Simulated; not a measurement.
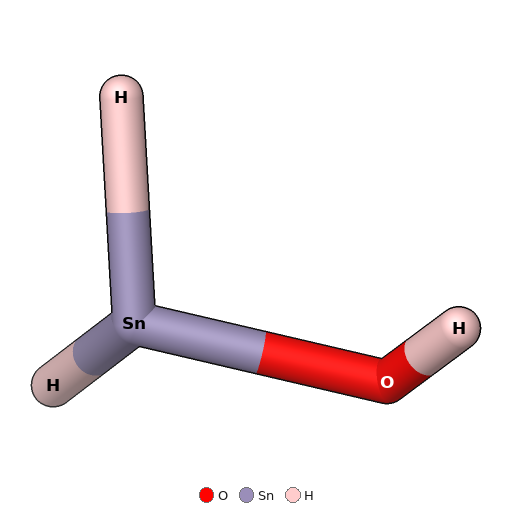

Starting geometry of the run.

Input file:

```yaml
crystal:
  periodic: [false, false, false]
  atoms:
    - {symbol: O, position_ang: [0.707361, -0.732935, 0.861875]}
    - {symbol: Sn, position_ang: [0.104492, 0.308848, -0.705519]}
    - {symbol: H, position_ang: [0.368586, -1.631323, 0.873208]}
    - {symbol: H, position_ang: [-1.606838, 0.061318, -0.845924]}
    - {symbol: H, position_ang: [0.476300, 1.920394, -0.224940]}
basis:
  gaussian: {orbitals: def2-SVP}
magnetization: {spin_polarized: true, initial_magnetization: 1}
hamiltonian: {xc: {name: BLYP}, dispersion: d3bj}
md: {timestep: 0.5 fs, n_steps: 50, ensemble: nve, temperature: 1000, initial_velocities: maxwell_boltzmann, seed: 653}
```

It was started with:

```sh
dft run in.yaml --threads 2 --pin off --events-out ev --progress --plain --max-ram 22528MiB --backend cpu
```

Result (its end):

```
mean field -7922.24230968 eV, -291.1370349921 hartree, gradient 7.3e-5 eV, S^2 0.751744; 0 other end points of the search recorded, 0 dependent functions left out
the calculation of the forces begins
reference -7922.24259643 eV, -291.1370455300 hartree; 17, 16 occupied and 38, 39 virtual orbitals, 608 factors
608 factors; their error is unknown
mean field -7922.24230968 eV, -291.1370349921 hartree, gradient 7.3e-5 eV, S^2 0.751744; 2 other end points of the search recorded, 0 dependent functions left out
the calculation of the forces begins
reference -7922.24259643 eV, -291.1370455300 hartree; 17, 16 occupied and 38, 39 virtual orbitals, 608 factors
md step    50: t =    25.00 fs  T =   350.7 K  F+E_penalty+E_count = -7922.38506866 eV  E_kin = 0.135997 eV  conserved = -7922.24907153 eV  (40 SCF iters)
Total energy: -7922.38535541 eV, -291.1422918256 hartree
Atom 0 at     0.747284    -0.792970     0.955133 Å, force    -1.156636    -1.408042    -0.012618 eV/Å
Atom 1 at     0.100685     0.318742    -0.724845 Å, force     1.540673    -1.027513     0.682093 eV/Å
Atom 2 at     0.187990    -1.642872     1.162664 Å, force     1.130438     1.818080    -0.723618 eV/Å
Atom 3 at    -1.511899    -0.012035    -0.626333 Å, force    -1.732945    -0.288601    -0.131387 eV/Å
Atom 4 at     0.376579     1.792991     0.061769 Å, force     0.218471     0.906076     0.185530 eV/Å
Dipole moment:    -0.233373    -0.093191    -0.263179 e Å
```

The calculation finished and met its thresholds.

Time and hardware: the run behind this (5 atoms in its input) took 37 s of wall time on 2 threads of AMD EPYC 7R13. The host was shared, so the time is rough. The program was a development build.
